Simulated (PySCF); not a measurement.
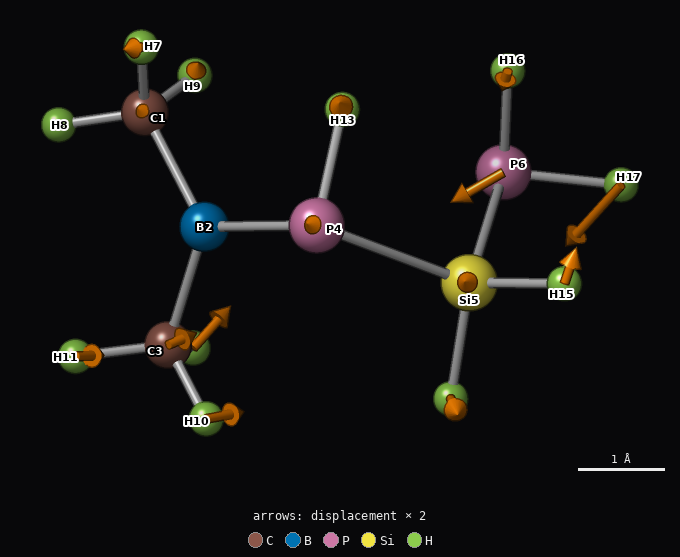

This is a relaxation of C2H11BP2Si. The starting structure is drawn; orange arrows show the displacements, 2 times their true length. The two geometries are superimposed by the best rigid fit.

Style: ball-and-stick. Shown at a tilt.

The start comes from GFN2-xTB.

The calculation used PBE0-D3(BJ)/def2-SVP geometry optimisation, gas phase (PySCF 2.14.0, density-fitted response routines). 

> Which element moves most?

Hydrogen: up to 0.60 Å, against 0.36 Å for phosphorus.

> Describe the change and its energy.

The energy falls by 4.02 kcal/mol in 8 geometry steps. The largest move after the best rigid fit is that of an H atom, 0.60 Å. Largest moves by element: H 0.60 Å, P 0.36 Å, C 0.23 Å, Si 0.16 Å, B 0.04 Å. Among the contacts that change: H–P 1.383 → 1.430 Å, B–P 1.879 → 1.916 Å, H–Si 1.465 → 1.494 Å, C–H 1.091 → 1.106 Å. Bond angles that change, for instance: P–Si–H 105.1° → 108.9°, P–Si–P 113.0° → 109.7°, B–C–H 108.6° → 105.6°.

Run time: the PBE0-D3(BJ)/def2-SVP geometry optimisation behind this (17 atoms in its input) needed 78 s of wall time on one thread of Arm Neoverse V2, with a peak memory of 0.59 GiB. The host was shared with other jobs.
